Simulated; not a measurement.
# Bond angles in amorphous 59Ga₂O₃–41In₂O₃ (mol %)

Amorphous 59Ga₂O₃–41In₂O₃ (mol %) at 6.45 g/cm³. 85 atoms were held at 5000 K as a melt, then quenched to 300 K at 10 K/ps, with the pair potential of Pedone and co-workers (2006); then In took the place of Sc and Ga took the place of Fe. After that the atoms were relaxed with PBE in the fixed cell. At this density PBE finds a pressure of 2.1 GPa: the cell would rather grow.

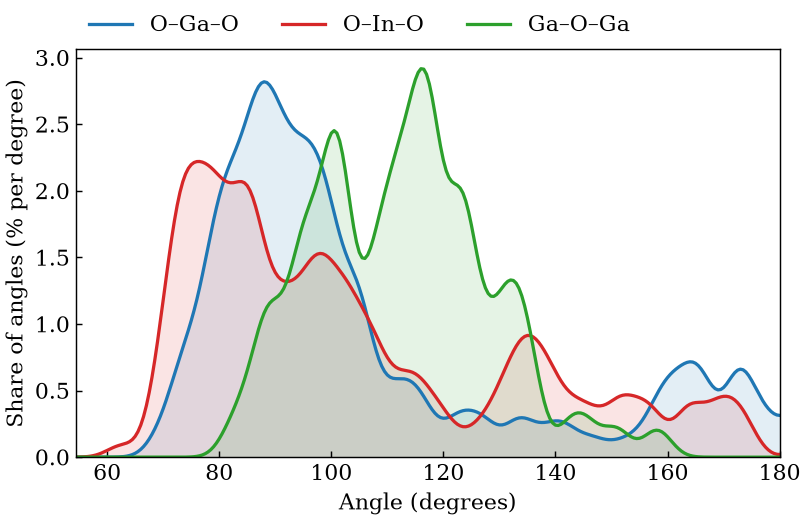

The O–Ga–O angles average 105.6° with a standard deviation of 29.1°; 10 of the 20 Ga atoms have six neighbours, 8 five and 2 four, counted to 2.7 Å. The O–In–O angles average 103.9° with a standard deviation of 28.9°; 11 of the 14 In atoms have six neighbours and 3 five, counted to 2.6 Å. The Ga–O–Ga angles average 112.7° with a standard deviation of 15.7°. The curves are smoothed by 2.5°.

Unless a measurement is named, the values are calculated.

Run time: 2.1 min on 4 threads of Arm Neoverse V2, shared host (relaxation of atoms, PBE, In14Ga20O51, 85 atoms, k-mesh 1×1×1, cutoff 420 eV).
